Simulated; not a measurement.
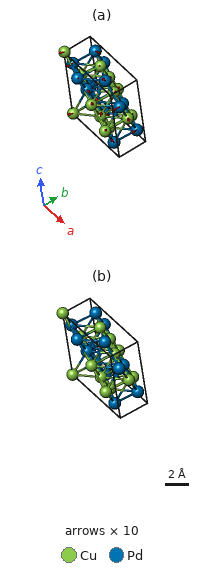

The structure of solid CuPd (a generated structure, set up in P1) (coarse preliminary run) before (top) and after (bottom) a relaxation, at one scale. The red arrows give the displacements (the part carried along by the change of the cell is left out), 10 times their true length.

Style: ball-and-stick. Shown: the cell of the calculation, slightly off an axis.

Case: elements placed on the fcc lattice with unlike neighbours.

Computed with DFT PBE, scalar-relativistic, plane waves, PAW.

The input:
```yaml
crystal:
  lattice:
    - [-3.79371074, 3.79371074, -3.79371074]
    - [3.79371074, 3.79371074, 3.79371074]
    - [3.79371074, -3.79371074, -3.79371074]
  atoms:
    - { symbol: Cu, position: [0.4996011996, 0.992877753, 0.4992957993] }
    - { symbol: Cu, position: [0.7417866716, 0.4941189837, 0.7436511257] }
    - { symbol: Cu, position: [0.4998705574, 0.7486288331, 0.7538166108] }
    - { symbol: Cu, position: [0.9985091799, 0.4973265411, 0.5060885501] }
    - { symbol: Cu, position: [0.7447727801, 0.9952291339, 0.2436645927] }
    - { symbol: Cu, position: [0.5017935148, 0.2506069519, 0.2466930772] }
    - { symbol: Cu, position: [0.007561163, 0.0109794362, 0.0061121119] }
    - { symbol: Cu, position: [0.5020026074, 0.5034029501, 0.000967783] }
    - { symbol: Pd, position: [0.2473387887, 0.9997885159, 0.7497968293] }
    - { symbol: Pd, position: [0.9998367941, 0.2612233329, 0.751625256] }
    - { symbol: Pd, position: [0.2525289328, 0.2579786513, 0.5043187064] }
    - { symbol: Pd, position: [0.7425750429, 0.7491582577, 0.4977393171] }
    - { symbol: Pd, position: [0.2450790901, 0.4980701913, 0.2417660725] }
    - { symbol: Pd, position: [0.9992379624, 0.7511085665, 0.251493383] }
    - { symbol: Pd, position: [0.7456014119, 0.2507070378, 0.9973134632] }
    - { symbol: Pd, position: [0.2508244171, 0.7527515071, 0.0029982047] }
  symmetry: { detect: false }
basis:
  ecutwfc: 420
kpoints:
  mp_grid: { grid: [3, 3, 3], shift: [0.0, 0.0, 0.0] }
hamiltonian:
  xc: pbe
scf:
  occupations: { method: gaussian, width: 0.1 }
  lower_state_search: "off"
output:
  forces: true
  stress: true
  eigenvalues: true
relax:
  adjacent_minimum: "off"
  f_tol: 0.04
  max_steps: 50
  cell: { stress_tol: 0.3 }
```

Launched with:
```bash
dft run input.yaml --threads 4 --pin off --max-ram 9216MiB --backend cpu --events-out ev --progress --plain --runs-dir out
```

**What changed between the two?**

The atom that moves furthest relative to the cell is Pd14 (0.099 Å along [−1 0 −1]). Largest moves by element: Pd 0.099 Å, Cu 0.067 Å. Cell: a = b = c 6.571 → 6.596 Å (+0.4 %), α 109.5° → 110.7°, β 109.5° → 110.1°, γ 109.5° → 107.6°. Volume +1.1 %. Some distances before and after: Cu2–Pd15 2.667 → 2.786 Å, Cu5–Pd10 2.726 → 2.612 Å, Cu2–Pd14 2.725 → 2.612 Å, Pd10–Pd16 2.637 → 2.748 Å. The space group (tolerance 0.01 Å) goes from P1 (No. 1) to Amm2 (No. 38). The energy falls by 0.261 eV per cell of the calculation in 3 accepted moves (4 points after the start). Largest force component: 1 eV/Å at the start, 0.0081 eV/Å at the end. The pressure goes from 2.34 to −0.07 GPa. The SCF was repeated once at an unchanged geometry on a basis and grid sized afresh for the cell, which shifted the energy by 1.0 meV per cell of the calculation at most. The run took 82 s on 4 threads of Intel(R) Xeon(R) Platinum 8488C (Sapphire Rapids) (shared host), peak memory 1.3 GiB.
